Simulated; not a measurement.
# SrAgH: a trial structure relaxed

Aim: relax SrAgH from this start, ZrSiTe type (P4/nmm, No. 129), and see where it ends.

Computed with an electronic-structure code (DFT PBE, scalar-relativistic, plane waves, PAW, unless a step's input says otherwise).

### Step 1. The structure to begin with

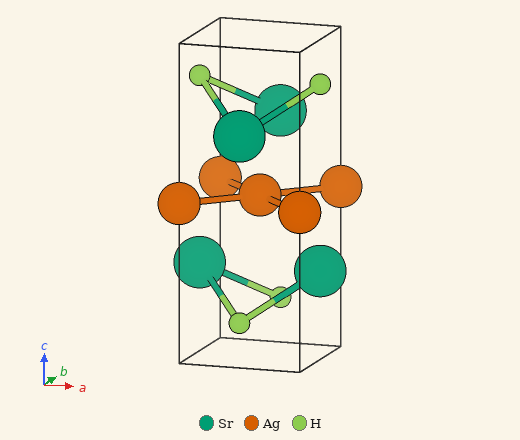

The starting structure, seen slightly off an axis (strontium teal, silver orange, hydrogen green). Atoms on the faces are drawn again on the opposite ones.

Structure file:

```
Sr Ag H
1.0
     3.52663    0.00000    0.00000
     0.00000    3.52663    0.00000
     0.00000    0.00000    9.06885
Sr Ag H
2 2 2
Direct
  0.50000 0.00000 0.72380
  0.00000 0.50000 0.27620
  0.00000 0.00000 0.50000
  0.50000 0.50000 0.50000
  0.50000 0.00000 0.13990
  0.00000 0.50000 0.86010
```

### Step 2. Probe: one point at the start

Input file input.yaml:

```yaml
crystal:
  lattice:
    - [3.5266264116, 0.0, 0.0]
    - [0.0, 3.5266264116, 0.0]
    - [0.0, 0.0, 9.0688494405]
  atoms:
    - { symbol: Sr, position: [0.5, 0.0, 0.7238] }
    - { symbol: Sr, position: [0.0, 0.5, 0.2762] }
    - { symbol: Ag, position: [0.0, 0.0, 0.5] }
    - { symbol: Ag, position: [0.5, 0.5, 0.5] }
    - { symbol: H, position: [0.5, 0.0, 0.1399] }
    - { symbol: H, position: [0.0, 0.5, 0.8601] }
basis:
  ecutwfc: 420
kpoints:
  mp_grid: { grid: [6, 6, 2] }
hamiltonian:
  xc: pbe
scf:
  occupations: { method: gaussian, width: 0.1 }
  lower_state_search: "off"
output:
  forces: true
  stress: true
  eigenvalues: true
```

Started as:

```sh
> dft run input.yaml --threads 1 --pin off --max-ram 2560MiB --backend cpu --events-out ev --progress --plain --runs-dir out
```

Standard output, cut to the lines that bear on the results:

```text
[...]
SCF converged after 7 iterations
Free energy (F): -22297.523516 eV
[...]
E sigma→0 (E₀):  -22297.518869 eV
Entropy (-TS):   -0.009294 eV (-1.549 meV/atom)
Fermi energy:    10.700113 eV
[...]
--- Forces (eV/Å), atoms counted from 1 ---
  atom   1  Sr    -0.00000000     0.00000000     6.98756879
  atom   2  Sr     0.00000000     0.00000000    -6.98756879
  atom   3  Ag     0.00000000     0.00000000    -0.00000000
  atom   4  Ag     0.00000000     0.00000000     0.00000000
  atom   5  H      0.00000000     0.00000000     0.63988142
  atom   6  H      0.00000000     0.00000000    -0.63988142
[...]
--- Stress (GPa, compression-positive) ---
       25.852507       0.000000       0.000000
        0.000000      25.852507       0.000000
        0.000000       0.000000      32.012102
  P = ⅓ Tr σ = 27.9057 GPa (279.057 kbar)
--- Band table (eV; the first three rows and the last of 20) ---
[...]
```

Wall time 8.7 s (1 thread of Arm Neoverse N1, shared host); peak memory 0.37 GiB.

The probe gives pressure 27.9 GPa, largest force 6.99 eV/Å, gap on this mesh none (metal). Stress or forces are large, so a loose relaxation on a coarse mesh comes first.

### Step 3. A loose first relaxation

input.yaml, as its differences from that of step 2:

```diff
@@ -25 +25,6 @@
   eigenvalues: true
+relax:
+  adjacent_minimum: "off"
+  f_tol: 0.04
+  max_steps: 70
+  cell: { stress_tol: 0.4 }
```

Started as:

```sh
> dft run input.yaml --threads 1 --pin off --max-ram 2560MiB --backend cpu --events-out ev --progress --plain --runs-dir out
```

Standard output:

```text
Warning: RAYON_NUM_THREADS=1 ignored (pool sized by the plan → 1); use --threads N
Engine: dft, aarch64-unknown-linux-gnu
Pseudopotentials: kind: paw
Pseudopotential: Sr, paw, valence charge 10, recommended cutoff 420 eV (normal), Sr.paw
Pseudopotential: Ag, paw, valence charge 19, recommended cutoff 420 eV (normal), Ag.paw
Pseudopotential: H, paw, valence charge 1, recommended cutoff 420 eV (normal), H.paw
Functional definition: PBE
  parameter kappa = 0.804
  parameter beta = 0.06672455060314922
  exchange = pbe_x(kappa = kappa, mu = beta*pi^2/3)
  correlation = pbe_c(beta = beta)
Crystal: 6 atoms, lattice volume = 112.790 Å³
Basis set: ecut = 420 eV, 2211 PW (Γ), exchange–correlation on 48×48×128 points (8 copies of the dense FFT grid, shifted against one another)
Bands: 36, of which v1, the nominal top of the filled ones, is band 30 counted from 1 (29 counted from 0)
Symmetry: 16 space group operations
Space group: P4/nmm (ITA 129), of the structure as read, at distance tolerance 4.8e-5 Å
k-points: 20 of 72
Non-local potential: Sr, projectors of the file, l = 0: 3, l = 1: 2, l = 2: 2
Non-local potential: Ag, projectors of the file, l = 0: 3, l = 1: 2, l = 2: 2, l = 3: 1
Non-local potential: H, projectors of the file, l = 0: 2, l = 1: 1
PAW form: soft (Blöchl's): semilocal exchange-correlation on the pseudo side does not see the compensation charge
PAW one-centre angular grid: Sr, 110 points (default); XC on 64 Gauss nodes
PAW one-centre angular grid: Ag, 590 points (default); XC on 64 Gauss nodes
PAW one-centre angular grid: H, 110 points (default); XC on 64 Gauss nodes
Initial density: superposition of atomic densities (neutral atoms: chi_scale 0, normalization atom), corrected by the library's trained network
Initial wavefunctions: pseudopotential atomic-orbital guess
Functional: x = pbe(κ = 0.804, μ = 0.2195149727645171), c = pbe(β = 0.06672455060314922)
SCF iter   1: F=—  HF=-22297.547425 eV  |F-HF|=—  |Δ(HF+E_count)|=         —  Δρ=4.69e-3  dr2=1.15e-1  ethr=1.77e-3  ⟨swp⟩=9.2  Hψ=3717  notcnv=0
preconditioner: auto → LDOS  [insulator: Δε(μ)=0.120 eV  Ē_g=11.683 eV  σ=0.100 eV  W_gap=0.56  n_scr=26 (ndim 8)  ℏωp=22.1 eV  f_vac=0.148  D(μ)=1.83/eV (n_scr^D=4)  ε∞_Penn≈4.6  β→1.0]
SCF iter   2: F=—  HF=-22297.531121 eV  |F-HF|=—  |Δ(HF+E_count)|=   1.63e-2  Δρ=5.35e-3  dr2=2.88e-2  ethr=1.91e-4  ⟨swp⟩=2.6  Hψ=1283  notcnv=0  defer=28
SCF iter   3: F=—  HF=-22297.529234 eV  |F-HF|=—  |Δ(HF+E_count)|=   1.89e-3  Δρ=4.28e-3  dr2=2.39e-2  ethr=4.79e-5  ⟨swp⟩=2.0  Hψ=1368  notcnv=0  defer=28
SCF iter   4: F=—  HF=-22297.523907 eV  |F-HF|=—  |Δ(HF+E_count)|=   5.33e-3  Δρ=8.75e-4  dr2=1.95e-3  ethr=3.98e-5  ⟨swp⟩=2.0  Hψ=1067  notcnv=0  defer=28
SCF iter   5: F=—  HF=-22297.523569 eV  |F-HF|=—  |Δ(HF+E_count)|=   3.38e-4  Δρ=2.31e-4  dr2=9.05e-5  ethr=3.25e-6  ⟨swp⟩=2.0  Hψ=1030  notcnv=0  defer=28
SCF iter   6: F=—  HF=-22297.523514 eV  |F-HF|=—  |Δ(HF+E_count)|=   5.59e-5  Δρ=4.89e-5  dr2=3.20e-6  ethr=1.51e-7  ⟨swp⟩=2.1  Hψ=1003  notcnv=0  defer=28
SCF iter   7: F=-22297.523516 eV  HF=-22297.523516 eV  |F-HF|=5.34e-9  |Δ(HF+E_count)|=   2.29e-6  Δρ=6.87e-6  dr2=7.76e-8  ethr=1.67e-10  ⟨swp⟩=10.8  Hψ=4538  notcnv=0
SCF 1 converged in 7 iterations: F = -22297.523516 eV  dr2 = 7.76e-8
relax step   1: F+E_penalty+E_count = -22297.52351588 eV  Δ(F+E_penalty+E_count) = +0.000e0 eV  max|allowed force component| = 6.988e0 eV/Å  Δτ_max = 0.0000 Å  P = +27.906 GPa  Ω = 112.790 Å³  (7 SCF iters, dr2 threshold 1.00e-7 eV, accepted)
Crystal: 6 atoms, lattice volume = 120.683 Å³
Basis set: ecut = 420 eV, 2351 PW (Γ), exchange–correlation on 48×48×128 points (8 copies of the dense FFT grid, shifted against one another)
Initial density: handed on by an earlier stage of this run
Initial wavefunctions: those handed on with the density
iter 1 solved again at ethr=2.65e-4 eV; its pass at ethr=3.10e-3 eV (dr2=1.59e-1 eV) is discarded
SCF iter   1: F=—  HF=-22300.517560 eV  |F-HF|=—  |Δ(HF+E_count)|=         —  Δρ=1.09e-2  dr2=1.58e-1  ethr=2.65e-4  ⟨swp⟩=1.5  Hψ=3895  notcnv=0
preconditioner: auto → LDOS  [metal: Δε(μ)=0.084 eV  Ē_g=11.196 eV  σ=0.100 eV  W_gap=0.39  n_scr=26 (ndim 8)  ℏωp=21.4 eV  f_vac=0.117  D(μ)=1.90/eV (n_scr^D=4)  β→1.0]
SCF iter   2: F=—  HF=-22300.555420 eV  |F-HF|=—  |Δ(HF+E_count)|=   3.79e-2  Δρ=1.60e-2  dr2=3.05e-1  ethr=2.63e-4  ⟨swp⟩=3.0  Hψ=1519  notcnv=0
SCF iter   3: F=—  HF=-22300.477978 eV  |F-HF|=—  |Δ(HF+E_count)|=   7.74e-2  Δρ=2.34e-3  dr2=6.37e-3  ethr=2.63e-4  ⟨swp⟩=2.0  Hψ=1291  notcnv=0  defer=24
SCF iter   4: F=—  HF=-22300.477043 eV  |F-HF|=—  |Δ(HF+E_count)|=   9.35e-4  Δρ=6.26e-4  dr2=9.06e-4  ethr=1.06e-5  ⟨swp⟩=2.0  Hψ=1091  notcnv=0  defer=24
SCF iter   5: F=—  HF=-22300.476946 eV  |F-HF|=—  |Δ(HF+E_count)|=   9.61e-5  Δρ=2.11e-4  dr2=1.30e-4  ethr=1.51e-6  ⟨swp⟩=2.0  Hψ=1049  notcnv=0  defer=24
SCF iter   6: F=—  HF=-22300.476851 eV  |F-HF|=—  |Δ(HF+E_count)|=   9.50e-5  Δρ=5.63e-5  dr2=6.84e-6  ethr=2.16e-7  ⟨swp⟩=2.0  Hψ=925  notcnv=0  defer=24
SCF iter   7: F=-22300.476850 eV  HF=-22300.476851 eV  |F-HF|=1.66e-7  |Δ(HF+E_count)|=   7.87e-7  Δρ=1.47e-5  dr2=4.49e-7  ethr=1.00e-9  ⟨swp⟩=9.6  Hψ=3865  notcnv=0
SCF 2 converged in 7 iterations: F = -22300.476850 eV  dr2 = 4.49e-7
relax step   2: F+E_penalty+E_count = -22300.47685048 eV  Δ(F+E_penalty+E_count) = -2.953e0 eV  max|allowed force component| = 3.253e0 eV/Å  Δτ_max = 0.1950 Å  P = +13.231 GPa  Ω = 120.683 Å³  energy of the carried Pulay correction = -2.774e-3 eV  (7 SCF iters, dr2 threshold 6.00e-7 eV, accepted)
Crystal: 6 atoms, lattice volume = 127.363 Å³
Basis set: ecut = 420 eV, 2487 PW (Γ), exchange–correlation on 48×48×128 points (8 copies of the dense FFT grid, shifted against one another)
iter 1 solved again at ethr=3.57e-4 eV; its pass at ethr=3.10e-3 eV (dr2=2.14e-1 eV) is discarded
SCF iter   1: F=—  HF=-22301.797633 eV  |F-HF|=—  |Δ(HF+E_count)|=         —  Δρ=1.14e-2  dr2=2.19e-1  ethr=3.57e-4  ⟨swp⟩=1.2  Hψ=3869  notcnv=0
preconditioner: auto → LDOS  [metal: Δε(μ)=0.045 eV  Ē_g=10.726 eV  σ=0.100 eV  W_gap=0.25  n_scr=26 (ndim 8)  ℏωp=20.8 eV  f_vac=0.072  D(μ)=1.93/eV (n_scr^D=4)  β→1.0]
SCF iter   2: F=—  HF=-22301.836073 eV  |F-HF|=—  |Δ(HF+E_count)|=   3.84e-2  Δρ=1.72e-2  dr2=3.93e-1  ethr=3.57e-4  ⟨swp⟩=3.0  Hψ=1532  notcnv=0
SCF iter   3: F=—  HF=-22301.740194 eV  |F-HF|=—  |Δ(HF+E_count)|=   9.59e-2  Δρ=2.12e-3  dr2=6.42e-3  ethr=3.57e-4  ⟨swp⟩=2.2  Hψ=1268  notcnv=0  defer=22
SCF iter   4: F=—  HF=-22301.739340 eV  |F-HF|=—  |Δ(HF+E_count)|=   8.53e-4  Δρ=6.46e-4  dr2=1.21e-3  ethr=1.07e-5  ⟨swp⟩=2.0  Hψ=1098  notcnv=0  defer=22
SCF iter   5: F=—  HF=-22301.739169 eV  |F-HF|=—  |Δ(HF+E_count)|=   1.72e-4  Δρ=1.92e-4  dr2=1.36e-4  ethr=2.02e-6  ⟨swp⟩=2.0  Hψ=1071  notcnv=0  defer=22
SCF iter   6: F=—  HF=-22301.739093 eV  |F-HF|=—  |Δ(HF+E_count)|=   7.58e-5  Δρ=5.22e-5  dr2=4.40e-6  ethr=2.27e-7  ⟨swp⟩=2.0  Hψ=929  notcnv=0  defer=22
SCF iter   7: F=-22301.739093 eV  HF=-22301.739093 eV  |F-HF|=2.03e-7  |Δ(HF+E_count)|=   1.96e-7  Δρ=1.49e-5  dr2=3.88e-7  ethr=1.00e-9  ⟨swp⟩=10.9  Hψ=3571  notcnv=0
SCF 3 converged in 7 iterations: F = -22301.739093 eV  dr2 = 3.88e-7
relax step   3: F+E_penalty+E_count = -22301.73909269 eV  Δ(F+E_penalty+E_count) = -1.262e0 eV  max|allowed force component| = 1.433e0 eV/Å  Δτ_max = 0.1926 Å  P = +5.121 GPa  Ω = 127.363 Å³  energy of the carried Pulay correction = -4.980e-3 eV  (7 SCF iters, dr2 threshold 6.00e-7 eV, accepted)
[... 14 lines left out ...]
relax step   4: F+E_penalty+E_count = -22302.26014393 eV  Δ(F+E_penalty+E_count) = -5.211e-1 eV  max|allowed force component| = 7.821e-1 eV/Å  Δτ_max = 0.1945 Å  P = +1.566 GPa  Ω = 128.971 Å³  energy of the carried Pulay correction = -5.493e-3 eV  (8 SCF iters, dr2 threshold 6.00e-7 eV, accepted)
[... 13 lines left out ...]
relax step   5: F+E_penalty+E_count = -22302.57128900 eV  Δ(F+E_penalty+E_count) = -3.111e-1 eV  max|allowed force component| = 1.973e-1 eV/Å  Δτ_max = 0.1939 Å  P = +0.648 GPa  Ω = 126.865 Å³  energy of the carried Pulay correction = -4.820e-3 eV  (8 SCF iters, dr2 threshold 6.00e-7 eV, accepted)
[... 11 lines left out ...]
relax step   6: F+E_penalty+E_count = -22302.58606931 eV  Δ(F+E_penalty+E_count) = -1.478e-2 eV  max|allowed force component| = 1.903e-1 eV/Å  Δτ_max = 0.0353 Å  P = +0.401 GPa  Ω = 127.620 Å³  energy of the carried Pulay correction = -5.063e-3 eV  (6 SCF iters, dr2 threshold 6.00e-7 eV, accepted)
[... 11 lines left out ...]
relax step   7: F+E_penalty+E_count = -22302.59643904 eV  Δ(F+E_penalty+E_count) = -1.037e-2 eV  max|allowed force component| = 1.228e-1 eV/Å  Δτ_max = 0.0508 Å  P = -0.074 GPa  Ω = 128.773 Å³  energy of the carried Pulay correction = -5.430e-3 eV  (6 SCF iters, dr2 threshold 6.00e-7 eV, accepted)
[... 10 lines left out ...]
relax step   8: F+E_penalty+E_count = -22302.59950648 eV  Δ(F+E_penalty+E_count) = -3.067e-3 eV  max|allowed force component| = 4.067e-3 eV/Å  Δτ_max = 0.0206 Å  P = -0.009 GPa  Ω = 128.763 Å³  energy of the carried Pulay correction = -5.427e-3 eV  (5 SCF iters, dr2 threshold 6.00e-7 eV, accepted)
Basis set: ecut = 420 eV, 2533 PW (Γ), exchange–correlation on 54×54×120 points (8 copies of the dense FFT grid, shifted against one another)
Initial wavefunctions: pseudopotential atomic-orbital guess (no wavefunctions were taken with the density)
iter 1 solved again at ethr=1.85e-6 eV; its pass at ethr=3.10e-3 eV (dr2=1.11e-3 eV) is discarded
SCF iter   1: F=—  HF=-22302.604858 eV  |F-HF|=—  |Δ(HF+E_count)|=         —  Δρ=4.62e-4  dr2=1.82e-5  ethr=1.85e-6  ⟨swp⟩=3.1  Hψ=5293  notcnv=0
preconditioner: auto → Resta (q_TF=auto, 2.402 Å⁻¹)  ε∞=5.1  [insulator: Δε(μ)=0.198 eV  Ē_g=10.250 eV  σ=0.100 eV  W_gap=0.78  n_scr=30 (ndim 8)  ℏωp=20.7 eV  f_vac=0.000  D(μ)=1.50/eV (n_scr^D=4)  ε∞_Penn≈5.1]
SCF iter   2: F=—  HF=-22302.605938 eV  |F-HF|=—  |Δ(HF+E_count)|=   1.08e-3  Δρ=2.37e-4  dr2=4.68e-6  ethr=3.04e-8  ⟨swp⟩=2.0  Hψ=1103  notcnv=0
SCF iter   3: F=—  HF=-22302.606320 eV  |F-HF|=—  |Δ(HF+E_count)|=   3.82e-4  Δρ=2.19e-5  dr2=4.84e-7  ethr=7.80e-9  ⟨swp⟩=2.5  Hψ=1205  notcnv=0
SCF iter   4: F=—  HF=-22302.606321 eV  |F-HF|=—  |Δ(HF+E_count)|=   2.87e-7  Δρ=5.21e-6  dr2=1.08e-8  ethr=8.07e-10  ⟨swp⟩=2.0  Hψ=994  notcnv=0
SCF iter   5: F=-22302.606321 eV  HF=-22302.606321 eV  |F-HF|=1.64e-9  |Δ(HF+E_count)|=   4.83e-8  Δρ=7.87e-7  dr2=6.63e-10  ethr=6.40e-12  ⟨swp⟩=7.0  Hψ=3092  notcnv=0
SCF 9 converged in 5 iterations: F = -22302.606321 eV  dr2 = 6.63e-10
relax step   9: F+E_penalty+E_count = -22302.60632064 eV  Δ(F+E_penalty+E_count) = -6.814e-3 eV  max|allowed force component| = 4.224e-3 eV/Å  Δτ_max = 0.0000 Å  P = +0.030 GPa  Ω = 128.763 Å³  stress off target by 4.54e-2 GPa  SCF on the basis re-selected at this cell (its energy is not comparable with the rows above)  (5 SCF iters)
basis re-selected at this cell: Δ(F+E_penalty+E_count) = -6.814e-3 eV, ΔP = +0.039 GPa vs the last step (what re-selecting the basis moved, of the pressure what is left beyond the Pulay correction that the steps carried, after the strain that the cell walked since its last selection, with what the two solves' SCF thresholds leave and, on support functions, any second-order correction that the steps lacked; it is no measure of the basis error at this ecutwfc). The dense FFT grid was sized anew with the basis: this SCF ran on 27×27×60 points, the steps before it on 24×24×64, so part of this shift can come from that change (see relax.cell in the input reference). This SCF's stress stands 4.54e-2 GPa from its target on what of the cell is left free (relax.cell.stress_tol is 4.00e-1 GPa) and its largest allowed force component is 4.22e-3 eV/Å (relax.f_tol is 4.00e-2 eV/Å): within both
SCF converged after 5 iterations
Free energy (F): -22302.606321 eV
Harris-Foulkes:  -22302.606321 eV  (|F-HF|=1.64e-9)
Internal energy: -22302.598813 eV  (E = F + TS)
E sigma→0 (E₀):  -22302.602567 eV
Entropy (-TS):   -0.007508 eV (-1.251 meV/atom)
Fermi energy:    9.324982 eV
--- Per-component energies (eV) ---
  E_band       = -959.176009
  E_kinetic    = 1569.058770
  E_local      = -11276.672547  (includes V_loc(G=0)·N_el)
  E_nonlocal   = 564.503219
  E_hartree    = 4952.075713
  E_xc         = -733.670759
  E_vxc        = -816.129649  (∫ρ·V_xc dr)
  E_paw        = -13193.027090  (= ΣΔE_a)
  E_vpaw       = -904.086400  (= ΣTr[D̂ρ^β])
  E_aug_tail   = -0.001587  (compensation charges beyond the density's cutoff)
  E_ewald      = -4184.864532
  E_smearing   = -0.007508  (= −TS)
  E_closure    = 0.000000  (closes the sum)
  Σ components = -22302.606321   (vs F -22302.606321, Δ=0.00e0)
--- Forces (eV/Å), atoms counted from 1 ---
  atom   1  Sr     0.00000000     0.00000000    -0.00422423
  atom   2  Sr     0.00000000     0.00000000     0.00422423
  atom   3  Ag     0.00000000     0.00000000    -0.00000000
  atom   4  Ag     0.00000000     0.00000000    -0.00000000
  atom   5  H      0.00000000     0.00000000    -0.00319329
  atom   6  H      0.00000000     0.00000000     0.00319329
  max |Σ_I F_I| component: 2.82e-17 eV/Å
--- Stress (GPa, compression-positive) ---
        0.045384       0.000000       0.000000
        0.000000       0.045384       0.000000
        0.000000       0.000000      -0.000623
  P = ⅓ Tr σ = 0.0300 GPa (0.300 kbar)
--- Band table (eV; the first three rows and the last of 20) ---
  k-point 0: bands = ["-82.8500", "-82.8204", "-46.3692", "-46.3692", "-46.3533", "-46.3204", "-46.2051", "-46.2051", "-27.0433", "-27.0325", "-9.0680", "-8.9690", "-8.9690", "-8.9421", "-8.9421", "-8.9190", "2.8990", "3.1700", "3.2448", "3.4805", "4.2796", "4.2796", "5.1263", "5.2514", "5.3052", "5.5821", "5.5821", "6.2325", "7.0388", "8.6364", "10.2193", "10.5900", "10.8909", "12.1639", "12.1639", "14.0626"]
  k-point 1: bands = ["-82.8500", "-82.8204", "-46.3692", "-46.3692", "-46.3533", "-46.3203", "-46.2051", "-46.2051", "-27.0431", "-27.0327", "-9.0598", "-8.9696", "-8.9696", "-8.9415", "-8.9415", "-8.9278", "3.0558", "3.1700", "3.2457", "3.5643", "4.2786", "4.2786", "4.3011", "5.3075", "5.5826", "5.5826", "5.7459", "6.2325", "7.0388", "8.8288", "10.0198", "10.8317", "11.4340", "12.7512", "12.7512", "12.7834"]
  k-point 2: bands = ["-82.8481", "-82.8224", "-46.3588", "-46.3583", "-46.3511", "-46.3225", "-46.2167", "-46.2162", "-27.0374", "-27.0281", "-9.0662", "-9.0533", "-9.0086", "-8.9601", "-8.9368", "-8.9147", "3.2257", "3.3412", "3.4337", "3.7062", "4.2985", "4.3611", "5.2061", "5.2390", "5.3294", "5.4886", "5.5316", "6.0905", "6.5924", "8.6903", "10.2518", "10.6807", "11.0959", "11.2673", "12.4251", "13.6122"]
  k-point 19: bands = ["-82.8351", "-82.8351", "-46.3874", "-46.3874", "-46.3365", "-46.3365", "-46.1906", "-46.1906", "-26.9973", "-26.9973", "-9.2459", "-9.2459", "-9.1996", "-9.1996", "-8.9179", "-8.9179", "3.6264", "3.6264", "3.8053", "3.8053", "5.1320", "5.1320", "5.2352", "5.2352", "5.3653", "5.3653", "5.7347", "5.7347", "9.1529", "9.1529", "9.7447", "9.7447", "10.5688", "10.5688", "11.6293", "11.6293"]
--- Relaxed structure (8 steps of the walk, 8 accepted, 1 SCFs on fresh bases) ---
  F+E_penalty+E_count = -22302.60632064 eV   max|allowed force component| = 4.224e-3 eV/Å   (the final SCF, on the basis selected at the relaxed cell)
  cell:  # Å, volume = 128.7625 Å³
    - [3.8212214951055983, -2.9169411997904034e-33, 0.0]
    - [-1.7923373637266332e-33, 3.8212214951055983, 0.0]
    - [0.0, 0.0, 8.818302717981625]
  atoms:
    - { symbol: Sr, position: [0.5, -1.3226128996030076e-35, 0.8128119847216386] }
    - { symbol: Sr, position: [5.688657632700607e-37, 0.5, 0.1871880152783614] }
    - { symbol: Ag, position: [2.531452646551999e-35, -1.237283035112494e-35, 0.5] }
    - { symbol: Ag, position: [0.5, 0.5, 0.5] }
    - { symbol: H, position: [0.5, 2.1332466122629307e-36, 0.09737566459601261] }
    - { symbol: H, position: [-1.5643808489928101e-35, 0.5, 0.9026243354039873] }
```

Run time: 78 s. Hardware: 1 thread of Arm Neoverse N1, shared host; peak memory 0.4 GiB.

Step by step:

| step | E - E(step 1) (eV/cell) | largest force component (eV/Å) | pressure (GPa) | volume (Å³) |
| --- | --- | --- | --- | --- |
| 1 | 0.0000 | 6.9876 | 27.91 | 112.79 |
| 2 | -2.9533 | 3.2526 | 13.23 | 120.68 |
| 3 | -4.2156 | 1.4328 | 5.12 | 127.36 |
| 4 | -4.7366 | 0.7821 | 1.57 | 128.97 |
| 5 | -5.0478 | 0.1973 | 0.65 | 126.87 |
| 6 | -5.0626 | 0.1903 | 0.40 | 127.62 |
| 7 | -5.0729 | 0.1228 | -0.07 | 128.77 |
| 8 | -5.0760 | 0.0041 | -0.01 | 128.76 |
| 9 | -5.0828 | 0.0042 | 0.03 | 128.76 |

Step 1 is the start. Step 9 repeats the geometry before it on a plane-wave basis chosen anew for that cell, so its energy need not be comparable with the rows above.

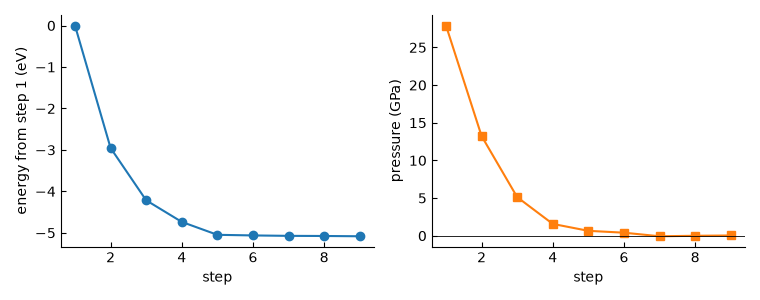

Energy and pressure along the relaxation.

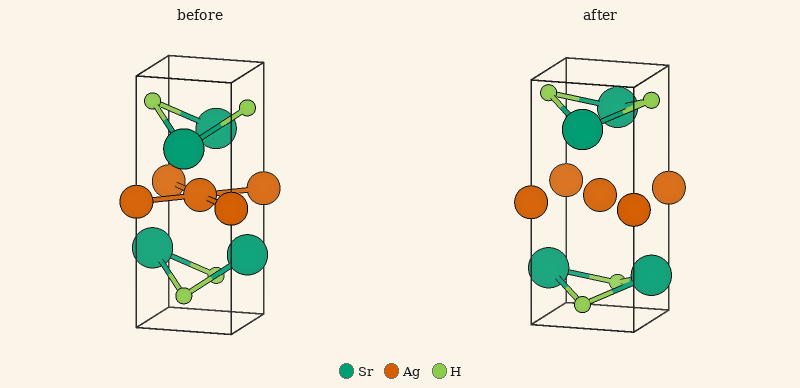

The structure before (left) and after (right) the relaxation, drawn at the same scale.

|  | before | after | change |
| --- | --- | --- | --- |
| a (Å) | 3.527 | 3.821 | +8.4 % |
| b (Å) | 3.527 | 3.821 | +8.4 % |
| c (Å) | 9.069 | 8.818 | -2.8 % |
| volume (Å³/atom) | 18.80 | 21.46 | +14.2 % |
| shortest distance (Å) | 2.494 | 2.509 | +0.6 % |
| space group (0.01 Å) | P4/nmm | P4/nmm | same |

The run keeps the 16 symmetry operations of the start, so it could not have lowered the symmetry.

(Part 1 of 3 ends here.)
